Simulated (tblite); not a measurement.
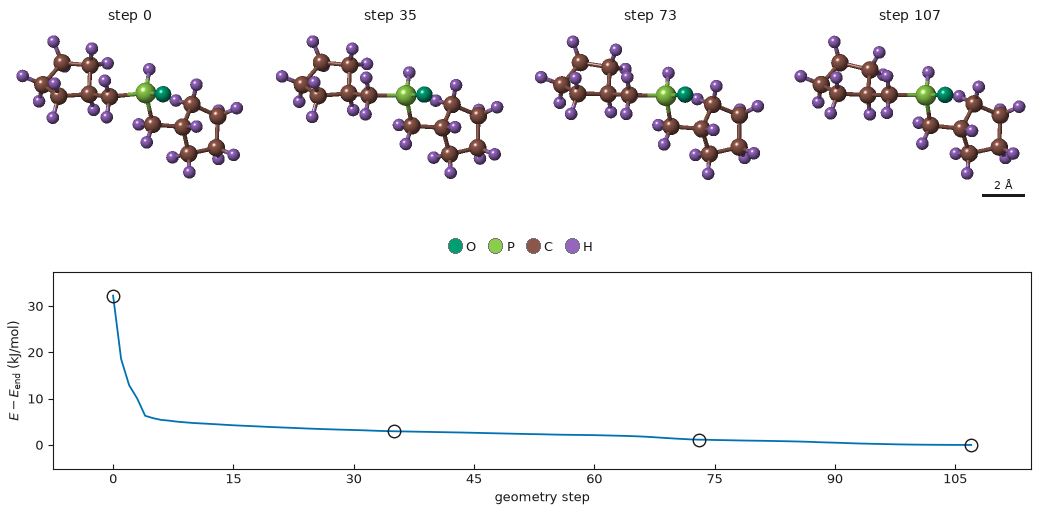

Frames of a relaxation of C12H23OP, marked on the history of the run. The picture is a ball-and-stick view, seen from a free direction.

All numbers below come from GFN2-xTB geometry optimisation, gas phase (tblite). 

Question: What happens along the run?

Answer: The largest move after the best rigid fit is that of an H atom, 0.70 Å. Largest moves by element: H 0.70 Å, C 0.31 Å, O 0.25 Å, P 0.15 Å. Among the contacts that change: O–P 1.517 → 1.465 Å, H–P 1.422 → 1.393 Å, C–P 1.804 → 1.831 Å, C–H 1.108 → 1.090 Å. Among the angles between lasting bonds that change: O–P–C 108.1° → 113.8°, C–P–H 109.9° → 104.4°, P–C–C 113.2° → 107.9°. Groups turn about C–C by about 20°. Over 107 geometry steps the energy falls by 32.3 kJ/mol. From step 0 to 35: an H atom moves most (0.20 Å), energy −29.3 kJ/mol. From step 35 to 73: an H atom moves most (0.32 Å), energy −1.82 kJ/mol. From step 73 to 107: an H atom moves most (0.34 Å), energy −1.14 kJ/mol.

```csv
step,"E − E(0), kJ/mol"
0,0.00
1,-13.69
2,-19.35
3,-22.21
4,-25.96
5,-26.48
6,-26.85
7,-27.01
8,-27.23
9,-27.38
10,-27.51
15,-28.01
20,-28.41
25,-28.76
30,-29.03
36,-29.33
41,-29.50
46,-29.68
51,-29.87
56,-30.05
61,-30.18
66,-30.45
71,-30.97
76,-31.22
81,-31.36
87,-31.60
92,-31.89
97,-32.10
102,-32.22
107,-32.26
```

Cost: the GFN2-xTB geometry optimisation behind this (37 atoms in its input) needed 1.5 s (wall time) on one thread of Arm Neoverse V2, with a peak memory of 0.19 GiB. The host was shared with other jobs.
